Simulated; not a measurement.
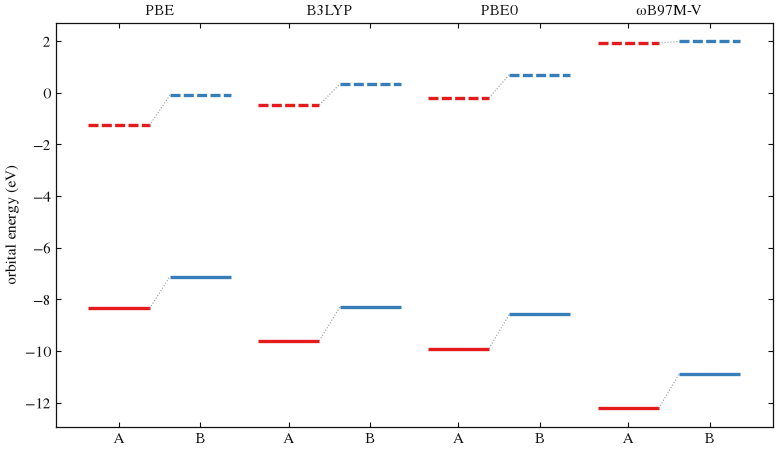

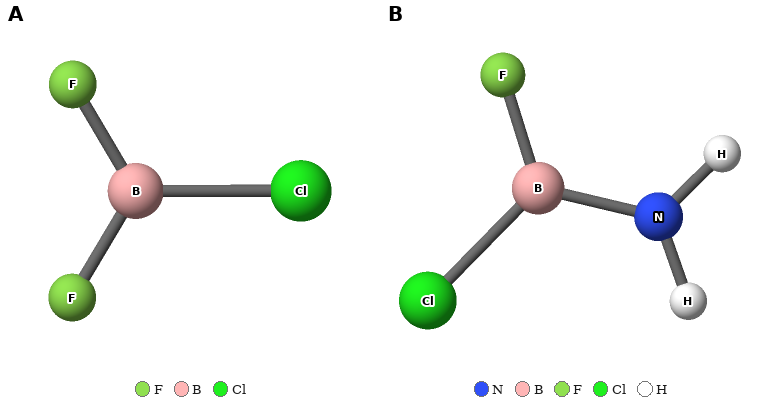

One change: A, BClF₂ (SMILES FB(F)Cl), becomes B, BNH₂ClF (SMILES NB(F)Cl). F on B is replaced by NH₂. HOMO (solid) and LUMO (dashed) computed in def2-TZVPP at PBE0-D4/def2-TZVP geometries, both minima by their frequencies, gas phase. Empty levels above zero depend strongly on the basis.

> What does the change do to HOMO and LUMO?

PBE: the HOMO rises by 1.24 eV, the LUMO rises by 1.17 eV, and the separation goes from 7.09 to 7.03 eV. B3LYP: the HOMO rises by 1.30 eV, the LUMO rises by 0.80 eV, and the separation goes from 9.13 to 8.63 eV. PBE0: the HOMO rises by 1.33 eV, the LUMO rises by 0.90 eV, and the separation goes from 9.71 to 9.27 eV. ωB97M-V: the HOMO rises by 1.33 eV, the LUMO rises by 0.06 eV, and the separation goes from 14.14 to 12.88 eV.

> Do the functionals agree on the effect?

They agree on the direction for both levels; the HOMO shift lies between 1.24 and 1.33 eV and the LUMO shift between 0.06 and 1.17 eV, while the separations themselves differ by up to 7.1 eV between functionals.
